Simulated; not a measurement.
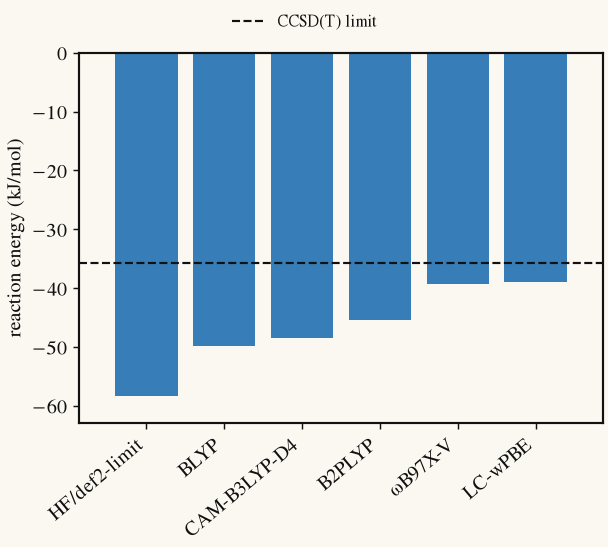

Electronic reaction energy of CH₇AlGeS ([CH3][AlH][S][GeH3]) + SiH₄O (O[SiH3]) → CH₇AlOSi ([CH3][AlH][O][SiH3]) + GeH₄S ([SH][GeH3]) (SMILES in brackets) at several levels (functionals in def2-TZVPP unless a basis is named), isolated molecules at PBE0-D4 triple-zeta geometries, minima by their frequencies, no zero-point or thermal terms. The line is frozen-core CCSD(T) at the basis limit (MP2 extrapolated from triple and quadruple zeta, plus CCSD(T) less MP2 in a smaller set). B2PLYP holds a correlation term that converges slowly with the basis, so part of the distance to the limit is basis error. No dispersion term is added to BLYP, B2PLYP and LC-wPBE.

### What range do the values span, the line included?

From −58.3 kJ/mol (HF/def2-limit) to −35.8 kJ/mol (CCSD(T) limit).

### What do zero-point energy and temperature add?

Zero-point change −6.7 kJ/mol; at 298.15 K and 1 bar the CCSD(T) limit plus thermal terms gives an enthalpy of reaction of −41.8 and a free energy of −52.0 kJ/mol (harmonic PBE0-D4 modes, ideal gas).

Note: no scalar relativity up to krypton; outer-core shells are correlated without core-valence functions, which makes the correlated values less sure; one conformer of each flexible molecule.
